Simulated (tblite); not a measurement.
**Molecular dynamics, with input and output: C7H7N (part 1 of 2)**

System: C7H7N (n-methyleneaniline), SMILES C=Nc1ccccc1.
Method: GFN2-xTB Langevin dynamics, gas phase (tblite 0.8.0).

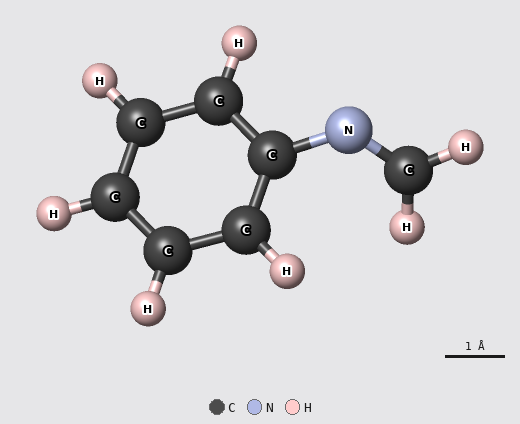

Fig. 1: The structure as given in the input (ball-and-stick view, seen at a tilt). Bond lengths as drawn: C–C 1.38 to 1.40 Å, C–H 1.08 to 1.09 Å and C–N 1.25 to 1.38 Å.

Input:
```
{"job": {"kind": "md", "xc": "GFN2-xTB", "basis": "xTB", "temperature": 300, "steps": 2000, "every": 50}, "charge": 0, "multiplicity": 1}
C      2.812714    -0.381059     0.000456
N      1.915702     0.261619     0.596178
C      0.572613     0.179420     0.270322
C     -0.074584    -1.043359     0.088551
C     -1.435798    -1.078933    -0.147582
C     -2.164006     0.096557    -0.220795
C     -1.524846     1.313927    -0.041186
C     -0.169660     1.359825     0.216618
H      2.647020    -1.016903    -0.874905
H      3.829333    -0.290877     0.356647
H      0.494055    -1.959829     0.162522
H     -1.929160    -2.030992    -0.280016
H     -3.226643     0.064412    -0.411037
H     -2.090196     2.232745    -0.094431
H      0.339043     2.301438     0.356746
```

The first line tells a small driver script what to run in tblite; the rest is the geometry in Å.

Launch command:
```bash
OMP_NUM_THREADS=1 python <driver script> task.json out
```

Log:
```
t/fs     T/K      E/eV
    0.0   239.3   -583.15720
   25.0   179.1   -582.76176
   50.0   205.0   -582.81883
   75.0   248.7   -582.94604
  100.0   207.8   -582.79933
  125.0   309.9   -582.80362
  150.0   266.8   -582.72412
  175.0   322.0   -582.74506
  200.0   281.1   -582.67754
  225.0   327.2   -582.58519
  250.0   231.1   -582.57239
  275.0   272.3   -582.62585
  300.0   300.2   -582.62065
  325.0   260.4   -582.55143
  350.0   292.3   -582.56587
  375.0   347.1   -582.63216
  400.0   277.8   -582.43437
  425.0   268.3   -582.48312
  450.0   345.1   -582.59036
  475.0   332.1   -582.66251
  500.0   300.6   -582.57728
  525.0   468.2   -582.40620
  550.0   283.9   -582.28617
  575.0   345.6   -582.36881
  600.0   385.1   -582.49624
  625.0   386.8   -582.47816
  650.0   614.9   -582.72960
  675.0   436.5   -582.32652
  700.0   501.1   -582.46058
  725.0   419.9   -582.56901
  750.0   331.3   -582.17573
  775.0   512.5   -582.59744
  800.0   499.5   -582.75660
  825.0   379.0   -582.39708
  850.0   306.3   -582.50739
  875.0   333.5   -582.30390
  900.0   434.7   -582.48981
  925.0   430.1   -582.59296
  950.0   360.9   -582.45151
  975.0   275.4   -582.39780
 1000.0   429.8   -582.54749
```

Trajectory as extended XYZ (Å, eV, eV/Å), 31 of the 41 frames kept, from step=0 to step=40:
```
15
Properties=species:S:1:pos:R:3:forces:R:3 step=0 time_fs=0.0 energy=-583.15720 temperature=239.3
C     2.8127   -0.3811    0.0005   -0.0029   0.0013  -0.0070
N     1.9157    0.2616    0.5962    0.0019  -0.0052   0.0008
C     0.5726    0.1794    0.2703   -0.0004   0.0020   0.0021
C    -0.0746   -1.0434    0.0886    0.0013   0.0022  -0.0004
C    -1.4358   -1.0789   -0.1476    0.0023  -0.0024  -0.0016
C    -2.1640    0.0966   -0.2208    0.0060  -0.0011   0.0001
C    -1.5248    1.3139   -0.0412   -0.0017   0.0022  -0.0052
C    -0.1697    1.3598    0.2166   -0.0032  -0.0011  -0.0012
H     2.6470   -1.0169   -0.8749    0.0053  -0.0037   0.0002
H     3.8293   -0.2909    0.3566   -0.0060   0.0008   0.0002
H     0.4941   -1.9598    0.1625    0.0017   0.0049   0.0031
H    -1.9292   -2.0310   -0.2800   -0.0059   0.0005   0.0015
H    -3.2266    0.0644   -0.4110    0.0094   0.0020   0.0025
H    -2.0902    2.2327   -0.0944   -0.0032   0.0020  -0.0009
H     0.3390    2.3014    0.3567   -0.0044  -0.0042   0.0059
15
Properties=species:S:1:pos:R:3:forces:R:3 step=1 time_fs=25.0 energy=-582.76176 temperature=179.1
C     2.8373   -0.3969   -0.0854   -1.3843  -0.7673  -0.5839
N     1.9505    0.2032    0.5871   -0.0512   0.0044  -0.4378
C     0.5636    0.2018    0.2723    1.3541  -1.0944   0.5664
C    -0.0922   -1.0354    0.1726   -0.6514   0.7345  -0.1096
C    -1.4527   -1.0752   -0.1284    0.8951   0.5328   0.5627
C    -2.1734    0.0896   -0.2769    0.0496   1.9712   0.1573
C    -1.5483    1.3550   -0.0252    1.1349  -1.0982  -0.6205
C    -0.1601    1.3753    0.2610   -0.7980   1.0763  -0.5904
H     2.5408   -0.9901   -1.0400    0.7020   0.7786   1.1421
H     3.8710   -0.4811    0.2710   -0.6329   0.2845  -0.2219
H     0.4154   -1.9492    0.3892    0.3962  -0.2786  -0.1477
H    -1.9001   -2.0361   -0.1621   -0.5131  -0.5042  -0.2628
H    -3.2267    0.0623   -0.5811    0.4954   0.0336   0.2463
H    -1.9955    2.3379   -0.2074   -0.2756  -0.7486   0.2884
H     0.4016    2.3384    0.3526   -0.7206  -0.9247   0.0113
15
Properties=species:S:1:pos:R:3:forces:R:3 step=3 time_fs=75.0 energy=-582.94604 temperature=248.7
C     2.7069   -0.5325   -0.1953    0.1688  -0.4861   0.0908
N     1.9910    0.2110    0.5095   -1.2795  -0.0898   0.0493
C     0.5854    0.1730    0.3545    0.9518   1.0464  -0.2461
C    -0.1235   -0.9978    0.2078   -0.0374  -0.6216   0.0553
C    -1.4652   -1.0189   -0.0591   -0.9368  -0.3303  -0.2162
C    -2.1666    0.1678   -0.1977    0.2987  -0.3079  -0.0272
C    -1.4632    1.3564   -0.0517   -0.0571  -0.6322  -0.0623
C    -0.1012    1.3771    0.2342   -1.0292   0.2248  -0.0997
H     2.3677   -1.2599   -0.9628    0.0745   0.4406   0.2903
H     3.7508   -0.5031    0.0497    0.4287  -0.0713  -0.2767
H     0.3483   -1.9427    0.3205    0.6257  -0.5362   0.0694
H    -1.9877   -1.9758   -0.2218    0.3669   0.5233   0.2381
H    -3.2192    0.0831   -0.4325    0.0730   0.4668   0.0108
H    -1.9847    2.2656   -0.2283   -0.2258   0.6295   0.0855
H     0.3140    2.3682    0.3231    0.5777  -0.2560   0.0387
15
Properties=species:S:1:pos:R:3:forces:R:3 step=4 time_fs=100.0 energy=-582.79933 temperature=207.8
C     2.6995   -0.5756   -0.1847    1.6231   1.1894   0.4114
N     2.0110    0.2381    0.4911   -2.0770  -1.1712  -1.2679
C     0.5875    0.1389    0.2298    0.6844   1.8678   1.2583
C    -0.1122   -1.0528    0.1694    0.2062  -0.8676   0.1747
C    -1.4892   -1.0060   -0.0145    0.0928  -0.2048  -0.0870
C    -2.1452    0.2069   -0.1537   -0.3109  -1.1804   0.3087
C    -1.4772    1.3874    0.0213   -0.0468   0.5682  -0.5327
C    -0.1202    1.3748    0.2308    1.0719   0.0621  -0.4129
H     2.3428   -1.2665   -0.9584    0.1459   0.1296   0.3037
H     3.7956   -0.4012   -0.0378   -0.8510  -0.7500  -0.3019
H     0.4355   -2.0207    0.3120   -0.6444   0.9599  -0.2280
H    -2.1061   -1.8990   -0.0691    0.4058  -0.0281   0.0004
H    -3.2047    0.1402   -0.3190   -0.2379   0.3496  -0.0682
H    -2.0296    2.3066   -0.1237    0.1741   0.1088   0.2579
H     0.4173    2.3481    0.2612   -0.2361  -1.0333   0.1833
15
Properties=species:S:1:pos:R:3:forces:R:3 step=5 time_fs=125.0 energy=-582.80362 temperature=309.9
C     2.8033   -0.5827   -0.1088    0.2559   1.4260   1.1076
N     1.9408    0.1717    0.4022   -0.7924   0.0116   0.5381
C     0.5654    0.1573    0.2212    0.7190   1.2773  -0.6826
C    -0.1299   -1.0318    0.1011    0.5707  -0.3003   0.3417
C    -1.4990   -1.0098   -0.0131    0.5824   1.0497  -0.1535
C    -2.1616    0.1991   -0.0722   -0.3777  -0.1060  -0.6589
C    -1.4726    1.3986    0.0159   -0.8739   0.6960   1.2508
C    -0.1105    1.4049    0.2030    0.0965  -0.7921   0.1249
H     2.6903   -1.2053   -0.9507   -0.1706  -0.9008  -0.8542
H     3.7730   -0.4158    0.3460    0.2884  -0.3969  -0.3761
H     0.4782   -1.9356    0.1789   -0.5060   0.0540  -0.0779
H    -2.0309   -1.8962   -0.0792   -0.8706  -1.4663  -0.1234
H    -3.2165    0.2033   -0.3308    0.0670   0.0351   0.4175
H    -2.0932    2.2978    0.2477    0.7778  -0.5285  -0.8249
H     0.4127    2.3342    0.3406    0.2336  -0.0588  -0.0290
15
Properties=species:S:1:pos:R:3:forces:R:3 step=7 time_fs=175.0 energy=-582.74506 temperature=322.0
C     2.7067   -0.5780   -0.1837    0.4002  -0.0868  -0.3083
N     1.9317    0.1754    0.4573    0.9339  -0.4824   0.1793
C     0.5885    0.1029    0.2391   -0.9046   1.2271  -0.5956
C    -0.1321   -1.0496   -0.0307   -0.5441   1.2119   0.5735
C    -1.5287   -0.9768   -0.0678    0.7241  -1.5608  -0.1630
C    -2.1477    0.2289    0.0081    0.1601   1.8176   0.8618
C    -1.4157    1.4499    0.1240   -0.4986  -1.0539  -0.3914
C    -0.0604    1.3594    0.2183    1.2513   1.1578   0.0920
H     2.3285   -1.2264   -0.9845    0.2881  -0.0765   0.0030
H     3.7856   -0.5693   -0.0153   -0.4526   0.0813   0.0728
H     0.4094   -1.9468   -0.0239    0.2717  -1.2118  -0.0813
H    -2.0358   -1.9585   -0.1528   -0.0563   0.9454   0.0389
H    -3.1802    0.3563    0.2321   -0.7854  -0.3891  -0.4841
H    -1.9487    2.4000    0.1045    0.2350  -0.3446   0.0987
H     0.6138    2.2768    0.2657   -1.0228  -1.2354   0.1038
15
Properties=species:S:1:pos:R:3:forces:R:3 step=8 time_fs=200.0 energy=-582.67754 temperature=281.1
C     2.7319   -0.5747   -0.3473   -1.3581   0.4989  -1.6529
N     1.9479    0.0047    0.4297    0.0032   0.6388   0.4374
C     0.5942    0.1351    0.1659    0.3131   0.7441   1.1813
C    -0.1440   -1.0166    0.0683   -1.0324  -0.1123  -0.4170
C    -1.5363   -0.9261   -0.0508    1.7425  -0.5948   0.0972
C    -2.1667    0.2548    0.1023   -0.8911   1.5241  -1.5420
C    -1.4220    1.4280    0.1704   -0.5918   1.4179   1.0074
C    -0.0539    1.3873    0.2997    0.3000  -0.0466  -0.1402
H     2.3941   -0.8534   -1.3661    0.1872  -0.3254   0.2321
H     3.7613   -0.5739   -0.2098    1.4062  -0.2971   0.6759
H     0.3717   -1.9576    0.0310   -0.0176  -0.2467  -0.0920
H    -2.0685   -1.7741   -0.3459   -0.7605  -1.2690   0.0266
H    -3.2045    0.3346   -0.2197    0.0223  -0.0499   0.6518
H    -1.9638    2.4211    0.2719    0.7463  -1.2810  -0.2397
H     0.5039    2.3179    0.4552   -0.0694  -0.6010  -0.2259
15
Properties=species:S:1:pos:R:3:forces:R:3 step=9 time_fs=225.0 energy=-582.58519 temperature=327.2
C     2.8025   -0.4826   -0.5298   -1.4282   0.1519  -1.8574
N     1.9785   -0.0608    0.3112    0.7823  -0.2512   0.7208
C     0.6184    0.0636    0.2710   -0.5213   1.8003  -1.2502
C    -0.1862   -1.0244    0.0954   -1.6878  -0.8234  -0.2711
C    -1.6048   -0.8709    0.0090    2.4577  -2.7769   0.3520
C    -2.1868    0.3181    0.0166   -1.7939   1.5650   1.0900
C    -1.4170    1.4242    0.3035    0.3674   1.1585  -0.2463
C    -0.0607    1.3422    0.3366    1.0321  -2.1007   0.3244
H     2.5585   -0.6260   -1.6446   -0.0633   0.0325   1.1114
H     3.8224   -0.7178   -0.3539    0.5196   0.1936   0.7476
H     0.2296   -2.0245    0.0233   -0.0063   0.1665   0.1206
H    -2.1855   -1.7764    0.0598   -0.1091  -0.1652  -0.4570
H    -3.2657    0.3850    0.0899   -0.0041   0.1114  -0.3530
H    -1.8280    2.4098    0.4841   -0.2951  -0.1163  -0.2360
H     0.5237    2.1917    0.5046    0.7497   1.0539   0.2042
15
Properties=species:S:1:pos:R:3:forces:R:3 step=11 time_fs=275.0 energy=-582.62585 temperature=272.3
C     2.6046   -0.3707   -0.8429    0.6155   0.9085  -0.1512
N     1.9944   -0.0067    0.2113    1.0477  -1.1991  -1.3578
C     0.6162   -0.0363    0.2335   -0.3999   1.3330  -0.1043
C    -0.2091   -1.1163    0.0856   -2.4227   0.2935   1.0652
C    -1.6219   -0.9034    0.2734    0.8776   0.0481  -0.9001
C    -2.1606    0.3733    0.2740   -0.1058  -0.6283  -0.5464
C    -1.2768    1.4666    0.2829   -2.9749   0.8528   0.3435
C     0.0302    1.2583    0.3678    2.2694  -0.9131   0.1857
H     2.1267   -0.5531   -1.8265   -0.1407  -0.2554   0.5768
H     3.7184   -0.3104   -0.9691   -1.0940  -0.0969   0.7465
H     0.0802   -2.1342    0.0255    0.6414  -0.4847  -0.1464
H    -2.3020   -1.7602    0.2480    0.4153   0.2796   0.0384
H    -3.2522    0.4488    0.1350    0.7334   0.3204   0.4562
H    -1.6859    2.5015    0.3289    0.3084  -0.8701  -0.1133
H     0.7240    2.0581    0.5165    0.2295   0.4118  -0.0928
15
Properties=species:S:1:pos:R:3:forces:R:3 step=12 time_fs=300.0 energy=-582.62065 temperature=300.2
C     2.5905   -0.3497   -0.9348   -1.3352   0.6255   0.0411
N     1.9980   -0.0374    0.1193   -0.0655   0.4030   0.2050
C     0.6168    0.0925    0.2037    0.4829   0.1153  -0.0187
C    -0.1304   -1.0384    0.2324   -3.2279  -1.9770  -0.6309
C    -1.5849   -1.0106    0.2017    1.7334   0.7918   0.3370
C    -2.1467    0.2706    0.2831    0.0365  -1.0798   0.2809
C    -1.3591    1.4237    0.3944   -1.7311  -0.1240   0.3928
C    -0.0080    1.3270    0.3619    0.2220  -0.1302  -0.0359
H     2.1938   -0.4627   -1.9267   -0.8927  -0.2452  -0.4412
H     3.6123   -0.3258   -0.9583    2.5149  -0.2638   0.3986
H     0.3346   -2.0212    0.1870    0.0602   0.2536  -0.0207
H    -2.1849   -1.9587    0.1518    0.7625   1.2542   0.1061
H    -3.2144    0.3576    0.3946   -0.1789   0.0553  -0.2590
H    -1.9026    2.3749    0.5899    0.7220  -0.6931  -0.3220
H     0.5620    2.1951    0.4883    0.8969   1.0146  -0.0330
15
Properties=species:S:1:pos:R:3:forces:R:3 step=13 time_fs=325.0 energy=-582.55143 temperature=260.4
C     2.6083   -0.2167   -0.9596    1.9693   0.0048  -0.1709
N     2.0010    0.0666    0.0758   -0.7556   0.4183   0.9038
C     0.6193    0.1808    0.1753    0.7817  -1.4838   0.1784
C    -0.0560   -1.0240    0.2940   -1.7878  -1.7541  -1.1094
C    -1.4679   -1.0718    0.1844    0.4753   0.1513   0.7936
C    -2.1762    0.1205    0.3138    0.1886  -0.3999  -0.0026
C    -1.4585    1.2995    0.5068    0.3516  -2.7319  -1.0308
C    -0.1023    1.3233    0.3232    0.5120   2.3034  -0.1780
H     2.2797   -0.2423   -1.9682   -0.8878  -0.1360  -0.8741
H     3.6914   -0.3845   -0.8929   -0.2549   0.0693   0.2169
H     0.4458   -2.0039    0.1797    0.0069   0.8441   0.2342
H    -2.0152   -2.0302    0.1187    0.5912   0.6571  -0.0518
H    -3.2615    0.1677    0.1967    0.4169  -0.1552   0.2811
H    -2.0153    2.1334    0.5709   -1.4194   2.8876   0.3615
H     0.3856    2.3069    0.1649   -0.1879  -0.6750   0.4481
15
Properties=species:S:1:pos:R:3:forces:R:3 step=15 time_fs=375.0 energy=-582.63216 temperature=347.1
C     2.6786    0.2627   -0.7746   -0.9249  -1.0917  -0.1797
N     1.9782    0.2547    0.2733    0.7995   0.4392  -0.8387
C     0.6103    0.1051    0.1902   -0.2347  -0.3663  -0.1779
C    -0.0059   -1.1131    0.0042   -1.4896  -0.9042   0.1302
C    -1.3896   -1.2245    0.1882   -0.9652   0.8593  -0.5102
C    -2.1752   -0.0851    0.3534    1.5101   0.6195  -0.2269
C    -1.5274    1.1813    0.3464   -2.4702  -1.1433   0.2847
C    -0.1750    1.2488    0.2875   -0.6167  -1.5687   0.3801
H     2.2543   -0.0436   -1.7621    0.2253   0.4969   0.3920
H     3.7363    0.3683   -0.7479    0.5087   0.2219   0.2520
H     0.4580   -2.0296   -0.2973    0.7935  -0.0886   0.2249
H    -2.0152   -2.1137    0.0608    1.0048  -0.1459   0.1061
H    -3.2392   -0.1963    0.4204   -0.1736   0.2259   0.1016
H    -2.2127    2.0354    0.4253    0.7537  -0.1012  -0.0753
H     0.3104    2.1268    0.4280    1.2791   2.5472   0.1372
15
Properties=species:S:1:pos:R:3:forces:R:3 step=16 time_fs=400.0 energy=-582.43437 temperature=277.8
C     2.8042    0.3895   -0.7494   -2.5301  -0.0771  -0.1675
N     1.9407    0.2647    0.1655    1.5909   0.3337  -0.4897
C     0.5839    0.1311    0.1134    0.3972  -0.0906   0.1524
C     0.0103   -1.1013    0.0801   -2.2879  -3.6080  -0.1485
C    -1.4216   -1.2843    0.1509    1.2368   0.0318   0.2332
C    -2.1901   -0.1533    0.3285    1.8380  -0.0709   0.0636
C    -1.5797    1.1048    0.4135    1.7626  -2.2236  -0.3684
C    -0.2006    1.2585    0.3389   -0.7126  -0.1630  -0.6396
H     2.5649    0.3981   -1.8306   -0.0339  -0.1081   0.2953
H     3.7945    0.6014   -0.5154    1.4190   0.0478   0.5657
H     0.5859   -2.0731    0.0257   -0.2966   1.4133  -0.1220
H    -2.0179   -2.2477    0.1369    1.5255   0.9408  -0.1026
H    -3.1922   -0.3706    0.5043   -1.6221   0.5444   0.0269
H    -2.1902    1.9008    0.4735   -1.7532   2.6916   0.4266
H     0.3579    2.1808    0.2960   -0.5337   0.3378   0.2745
15
Properties=species:S:1:pos:R:3:forces:R:3 step=17 time_fs=425.0 energy=-582.48312 temperature=268.3
C     2.8081    0.5087   -0.7068    0.2351   1.0575  -0.4587
N     1.9085    0.2679    0.1111    1.2316  -0.0009   0.5935
C     0.5728    0.1467    0.1257   -0.4934  -0.2738  -0.3202
C     0.0697   -1.1427    0.0677   -3.1852  -0.8057   0.3349
C    -1.3662   -1.3195    0.1478    1.6716   0.2189  -0.1209
C    -2.1772   -0.2227    0.3163   -1.2029   0.3637  -0.6113
C    -1.6315    1.0555    0.4455    0.3119   1.5876   0.0523
C    -0.2460    1.2656    0.3428   -0.3789  -0.2471  -0.0322
H     2.7011    0.8450   -1.7514   -0.3749  -0.3733   0.0177
H     3.8300    0.6268   -0.3633    0.0206  -0.3799   0.2304
H     0.7055   -2.0052   -0.0150    0.1246   0.0241  -0.1301
H    -1.9632   -2.2340    0.0755    1.1681  -0.1219  -0.0824
H    -3.2854   -0.4516    0.1663    1.4319   0.9021   0.6826
H    -2.2538    1.9863    0.6108    0.5150  -1.3245  -0.2450
H     0.3180    2.2248    0.3863   -1.0751  -0.6267   0.0895
15
Properties=species:S:1:pos:R:3:forces:R:3 step=19 time_fs=475.0 energy=-582.66251 temperature=332.1
C     2.6902    0.8539   -0.6738   -1.8499  -0.0649  -1.7882
N     1.9241    0.2951    0.1227   -0.5831  -0.5791   0.8673
C     0.5509    0.0959    0.1137    1.0882  -0.0330  -0.8342
C     0.0451   -1.1751   -0.1448    1.1140   0.8167   0.6927
C    -1.2704   -1.3797    0.0914   -2.0881  -0.4334   0.1932
C    -2.1170   -0.3298    0.4088    1.8769   2.0152   0.1382
C    -1.6024    0.9964    0.5475   -0.4744  -2.6352  -0.5770
C    -0.2795    1.1731    0.3795    1.2424  -0.5106  -0.2062
H     2.3641    1.2127   -1.6878    0.2192   0.0397   0.6184
H     3.7041    0.8315   -0.4855    1.8220   0.2429   0.4433
H     0.7588   -1.9215   -0.3809    0.2083  -0.7432  -0.2327
H    -1.7318   -2.3672    0.0414    0.3033   0.1608  -0.2137
H    -3.1331   -0.4111    0.5721   -1.7182  -0.6360   0.2166
H    -2.1851    1.8379    0.7070   -1.2821   1.0459   0.3683
H     0.2420    2.0840    0.4118    0.1214   1.3139   0.3141
15
Properties=species:S:1:pos:R:3:forces:R:3 step=20 time_fs=500.0 energy=-582.57728 temperature=300.6
C     2.6234    1.0528   -0.7474   -1.0563  -1.2754   1.5255
N     1.9475    0.2985    0.0394    0.2837   1.2196  -1.2512
C     0.5588    0.0961    0.0263    1.4124   0.5055   0.6332
C     0.0525   -1.2073   -0.0618    1.6150  -0.5178  -0.9285
C    -1.2820   -1.4209    0.0662   -1.1799  -2.6403  -0.2884
C    -2.1033   -0.3796    0.4095   -2.1385   0.6471   0.4906
C    -1.5962    0.8878    0.6146    1.2483   0.5525   0.2876
C    -0.2426    1.1764    0.4645    0.0780  -0.6378  -0.3434
H     2.2706    1.5055   -1.6697   -0.1749   0.0779   0.0261
H     3.6368    1.2579   -0.4355    0.1306  -0.1312  -0.2226
H     0.7055   -2.0885   -0.3542   -0.5776   1.4248   0.4353
H    -1.6432   -2.5319   -0.0982    0.3370   2.3377   0.4424
H    -3.2117   -0.4587    0.5829    1.1963  -0.3717  -0.3257
H    -2.1384    1.7263    0.9924   -0.8938   0.0212   0.0112
H     0.1630    2.1891    0.7148   -0.2802  -1.2121  -0.4922
```

The tblite run behind this (15 atoms in its input) took 44 s of wall time on one thread (processor not recorded).
